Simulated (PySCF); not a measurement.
## Run report: C2H4AlBr, NMR shielding calculation

C2H4AlBr, computed with GIAO PBE0/6-31G NMR shielding, non-relativistic, gas phase (PySCF 2.14.0).

The geometry comes from this level: GFN2-xTB. Figures and captions count atoms from 1; the log counts them from 0 in places.

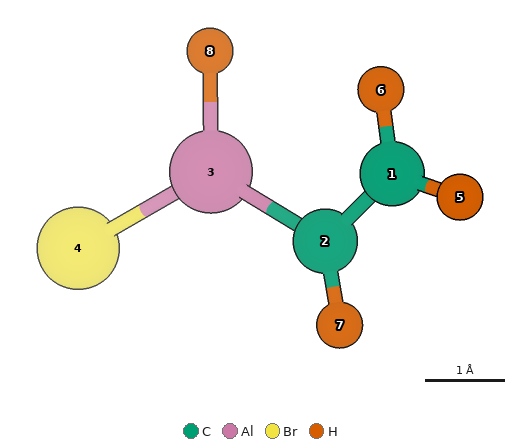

Figure 1. The structure (ball-and-stick view, seen at a tilt; atoms are numbered from 1 in the order of the input). Sticks mark near contacts.

Input
```
{"job": {"kind": "nmr", "xc": "PBE0", "basis": "6-31G", "pop": false}, "charge": 0, "multiplicity": 1}
C     -1.406416     0.063350     0.242387
C     -0.397433    -0.607353    -0.317996
Al     1.353652     0.249964    -0.049380
Br     3.363008    -0.459616    -0.780998
H     -2.440450    -0.252377     0.201576
H     -1.221149     0.986696     0.781168
H     -0.627908    -1.531430    -0.850340
H      1.385753     1.560178     0.749017
```

The first line tells a small driver script what to run in PySCF; the rest is the geometry in Å.

Command:
```bash
OMP_NUM_THREADS=1 python <driver script> task.json out
```

The program's output
```
coarse grid: 33936 points
cycle   1  E = -2894.2495119039  dE = -8.346e-01  |g| = 3.815e-01  |ddm| = 2.577e+00
cycle   2  E = -2894.2461991014  dE =  3.313e-03  |g| = 4.077e-01  |ddm| = 1.025e+00
cycle   3  E = -2894.2913133117  dE = -4.511e-02  |g| = 3.093e-02  |ddm| = 5.223e-01
cycle   4  E = -2894.2914621003  dE = -1.488e-04  |g| = 2.398e-02  |ddm| = 5.757e-02
cycle   5  E = -2894.2916194744  dE = -1.574e-04  |g| = 2.924e-03  |ddm| = 2.365e-02
cycle   6  E = -2894.2916221380  dE = -2.664e-06  |g| = 1.125e-03  |ddm| = 4.909e-03
final grid: 68872 points
cycle   7  E = -2894.2916002704  dE =  1.049e-07  |g| = 1.290e-03  |ddm| = 3.026e-03
cycle   8  E = -2894.2916000164  dE =  2.541e-07  |g| = 1.604e-03  |ddm| = 3.452e-03
cycle   9  E = -2894.2916007185  dE = -7.021e-07  |g| = 1.992e-04  |ddm| = 1.852e-03
cycle  10  E = -2894.2916007295  dE = -1.104e-08  |g| = 7.660e-06  |ddm| = 1.951e-04
cycle  11  E = -2894.2916007296  dE = -2.638e-11  |g| = 2.934e-06  |ddm| = 1.637e-05
```

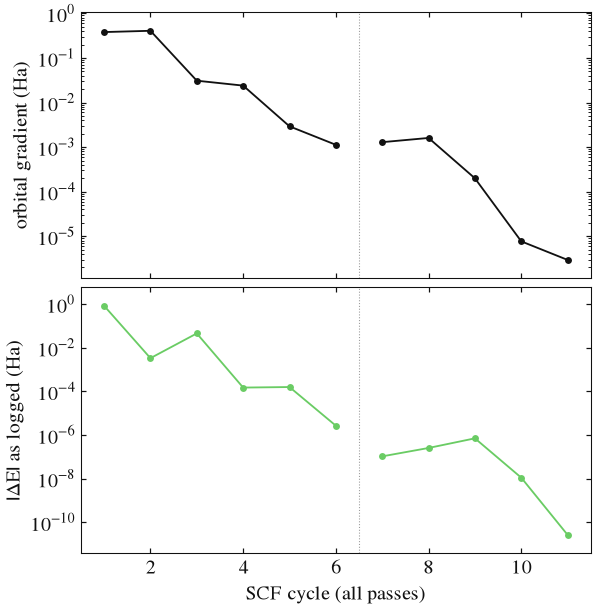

Figure 2. Convergence of the self-consistent field: orbital gradient and size of the energy change against the SCF cycle. The dotted line marks the change from a coarse to the final integration grid. The first 6 cycles use a coarse grid, the final grid takes over at cycle 7, and the field converges after 11 cycles in all.

```
converged SCF energy = -2894.2916007296

GIAO shielding tensors (ppm)
atom      isotropic    diamagn.    paramagn.     s11        s22        s33       span
  0 C       56.054     256.564    -200.510    -66.165     53.839    180.488    246.652
  1 C       58.510     255.574    -197.064    -44.981     30.505    190.005    234.985
  2 Al     376.664     796.898    -420.234    353.603    368.886    407.503     53.900
  3 Br    2621.690    3123.346    -501.656   2172.242   2725.643   2967.183    794.940
  4 H       25.626      29.703      -4.077     22.869     25.802     28.207      5.338
  5 H       25.956      31.612      -5.656     22.601     25.219     30.047      7.445
  6 H       25.844      30.172      -4.328     23.406     26.033     28.094      4.688
  7 H       26.909      29.724      -2.815     23.883     25.050     31.795      7.913
```

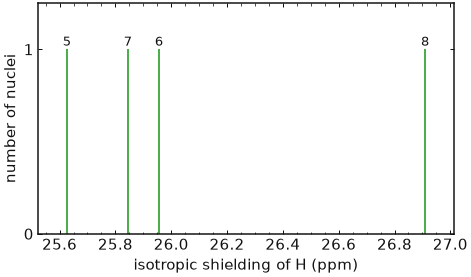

Figure 3. Isotropic shieldings of the hydrogen nuclei in this fixed geometry, labelled by atom number; shielding grows to the right, so chemical shift grows to the left. The least shielded is H5 (25.6 ppm), the most shielded H8 (26.9 ppm).

Results in brief

- outcome: converged
- total energy: −2894.291601 hartree
- HOMO: −8.03 eV
- LUMO: −1.77 eV
- dipole moment: 2.95 D
- isotropic shielding, C: 56.1 to 58.5 ppm
- isotropic shielding, Al: 376.7 ppm
- isotropic shielding, Br: 2621.7 ppm
- isotropic shielding, H: 25.6 to 26.9 ppm
- hardware: 1 CPU thread, shared host
- wall time: 3 s
- peak memory: 0.35 GiB

Remarks

Settings chosen away from the usual ones: PBE0/6-31G. Spin–orbit coupling is left out, which matters for the heavy atoms.

Hardware used: one thread of Arm Neoverse V2. The machine was shared with other jobs.
